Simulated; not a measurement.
## Two runs on C3H8Sn

System: C3H8Sn.
Method of run 1: RKS PBE0-D4/def2-TZVP.

The geometry comes from this level: r2SCAN-D4/def2-SVP. Text and figures count atoms from 1; the logs count them from 0 in places.

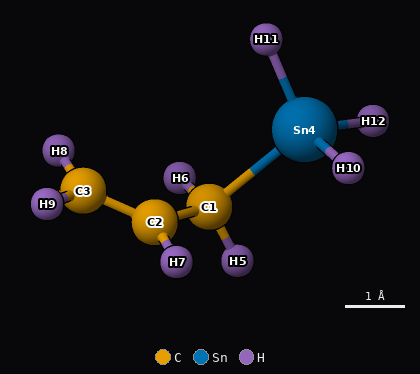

The input geometry (ball-and-stick view, seen at a tilt; atoms are numbered from 1 in the order of the input). Sticks mark near contacts.

Input file, run 1:
```yaml
crystal:
  periodic: [false, false, false]
  atoms:
    - {symbol: C, position_ang: [-0.110023, -0.786477, 0.408291]}
    - {symbol: C, position_ang: [0.514693, 0.434898, 0.980359]}
    - {symbol: C, position_ang: [-0.142393, 1.459981, 1.544169]}
    - {symbol: Sn, position_ang: [-0.083978, -0.718564, -1.777042]}
    - {symbol: H, position_ang: [0.434669, -1.702720, 0.690778]}
    - {symbol: H, position_ang: [-1.162319, -0.897028, 0.716771]}
    - {symbol: H, position_ang: [1.610184, 0.496504, 0.901969]}
    - {symbol: H, position_ang: [-1.233912, 1.452794, 1.646804]}
    - {symbol: H, position_ang: [0.389809, 2.336955, 1.923193]}
    - {symbol: H, position_ang: [1.518959, -0.424357, -2.311257]}
    - {symbol: H, position_ang: [-1.100628, 0.558301, -2.298224]}
    - {symbol: H, position_ang: [-0.635071, -2.210278, -2.425813]}
basis:
  gaussian: {orbitals: def2-TZVP, initial_orbitals: start.molden}
hamiltonian: {xc: pbe0, dispersion: d4}
scf: {omitted_lower_state_checks: [starts]}
output: {orbitals: {seedname: orbitals}}
```

Command:
```bash
dft run in.yaml --threads 2 --pin off --events-out ev --progress --plain --max-ram 4352MiB
```

Hardware: 2 threads of AMD EPYC, 54 GiB of memory available, shared host.

Output (run 1):
```
Functional definition: PBE0
  parameter a = 0.25
  parameter kappa = 0.804
  parameter beta = 0.06672455060314922
  exchange = (1 - a)*pbe_x(kappa = kappa, mu = beta*pi^2/3) + a*exact_x
  correlation = pbe_c(beta = beta)
these checks for a lower state are left out or cut short: starts
1353 factors; their error is unknown
mean field evaluation 1: about -9067.1619 eV, gradient 7.8e1 eV
mean field evaluation 2: about -9068.7845 eV, gradient 1.6e0 eV
mean field evaluation 4: about -9068.8569 eV, gradient 4.5e-1 eV
mean field evaluation 8: about -9068.8572 eV, gradient 2.1e-5 eV
mean field -9068.85717277 eV, -333.2743540070 hartree, gradient 2.1e-5 eV, S^2 0.000000; 0 other end points of the search recorded, 0 dependent functions left out
reference -9068.85721382 eV, -333.2743555157 hartree; 24, 24 occupied and 167, 167 virtual orbitals, 1353 factors
Total energy: -9069.06059210 eV, -333.2818295295 hartree
Checks for a lower state left out: starts
```

For run 2 the input was changed thus:
```diff
-hamiltonian: {xc: pbe0, dispersion: d4}
+hamiltonian: {xc: r2scan, dispersion: d4}
```

What does this change do to the results?

The total energies belong to different models, so their difference says nothing on which is more stable or more accurate. The HOMO goes from −6.83 to −5.98 eV. The LUMO goes from −0.20 to −0.85 eV.

Output (run 2):
```
Functional definition: r2SCAN
  parameter k0 = 0.174
  parameter k1 = 0.065
  parameter a1 = 4.9479
  exchange = r2scan_x(k0 = k0, k1 = k1, a1 = a1)
  correlation = r2scan_c
these checks for a lower state are left out or cut short: starts
1280 factors; their error is unknown
mean field evaluation 1: about -9072.8941 eV, gradient 5.1e0 eV
mean field evaluation 2: about -9072.9339 eV, gradient 3.9e-2 eV
mean field evaluation 4: about -9072.9069 eV, gradient 3.1e-4 eV
mean field -9072.90693579 eV, -333.4231800530 hartree, gradient 2.3e-5 eV, S^2 0.000000; 0 other end points of the search recorded, 0 dependent functions left out
reference -9072.90695261 eV, -333.4231806711 hartree; 24, 24 occupied and 167, 167 virtual orbitals, 1280 factors
Total energy: -9072.96661095 eV, -333.4253730746 hartree
Checks for a lower state left out: starts
```

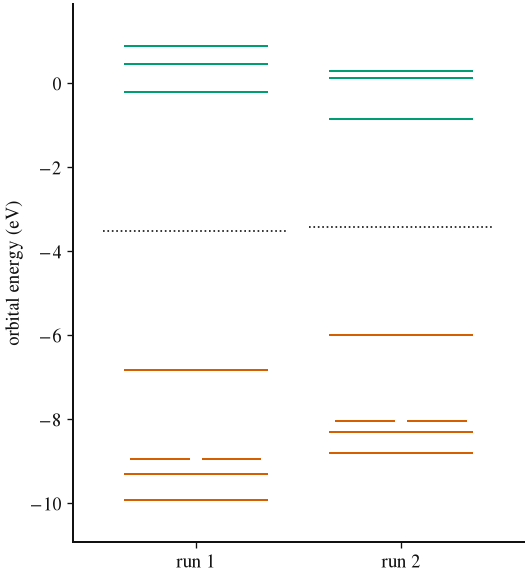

The five highest filled and three lowest empty orbital energies of the two runs; the dotted lines part filled from empty levels. The HOMO–LUMO gap is 6.64 eV in run 1 and 5.13 eV in run 2.

The two runs side by side:

| quantity | run 1 | run 2 |
| --- | --- | --- |
| outcome | converged | converged |
| total energy (hartree) | −333.281830 | −333.425373 |
| HOMO (eV) | −6.83 | −5.98 |
| LUMO (eV) | −0.20 | −0.85 |
| basis functions | 191 | 191 |
| wall time (shared host) | 2.5 s | 3.3 s |
